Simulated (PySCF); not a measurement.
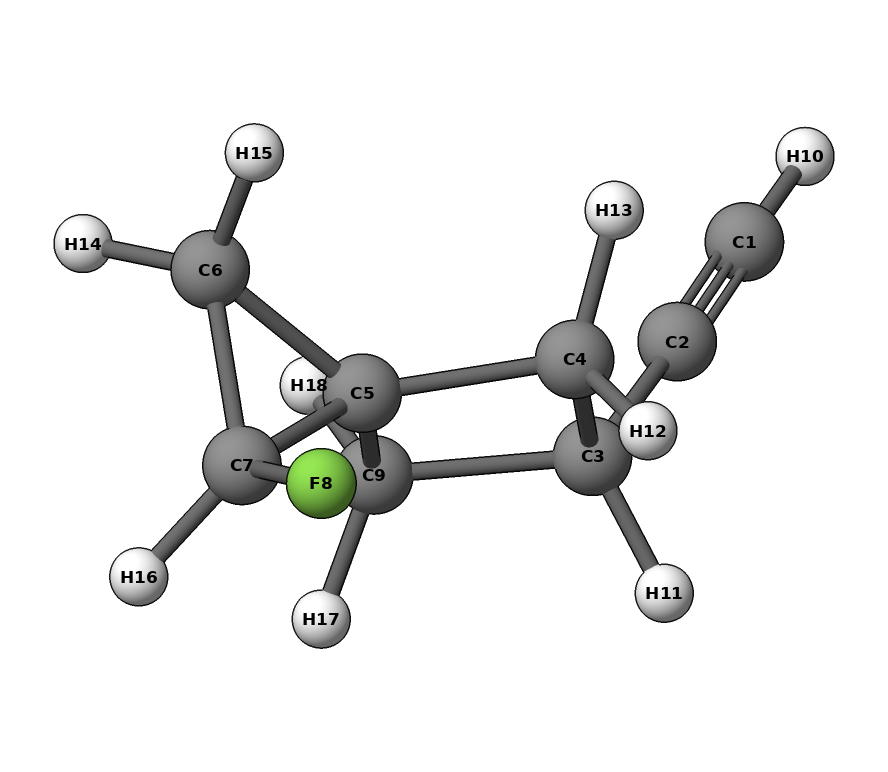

The questions are on Hirshfeld charges. Computed geometry: GFN2-xTB optimisation. No frequency run is at hand to confirm it as a minimum. Properties computed with PBE0/pcSseg-1, gas phase (PySCF 2.14.0).

List the Hirshfeld charges.

```json
{"atom": "C1", "value (e)": "−0.13"}
{"atom": "C2", "value (e)": "−0.04"}
{"atom": "C3", "value (e)": "−0.01"}
{"atom": "C4", "value (e)": "−0.06"}
{"atom": "C5", "value (e)": "0.00"}
{"atom": "C6", "value (e)": "−0.10"}
{"atom": "C7", "value (e)": "0.04"}
{"atom": "F8", "value (e)": "−0.11"}
{"atom": "C9", "value (e)": "−0.06"}
{"atom": "H10", "value (e)": "0.09"}
{"atom": "H11", "value (e)": "0.06"}
{"atom": "H12", "value (e)": "0.04"}
{"atom": "H13", "value (e)": "0.04"}
{"atom": "H14", "value (e)": "0.05"}
{"atom": "H15", "value (e)": "0.05"}
{"atom": "H16", "value (e)": "0.05"}
{"atom": "H17", "value (e)": "0.04"}
{"atom": "H18", "value (e)": "0.04"}
```

The PBE0/pcSseg-1 NMR shielding run behind this (18 atoms in its input) took 33 s (wall time) on one thread of Arm Neoverse V1, with a peak memory of 0.92 GiB. The host was shared with other jobs, which can slow a run.
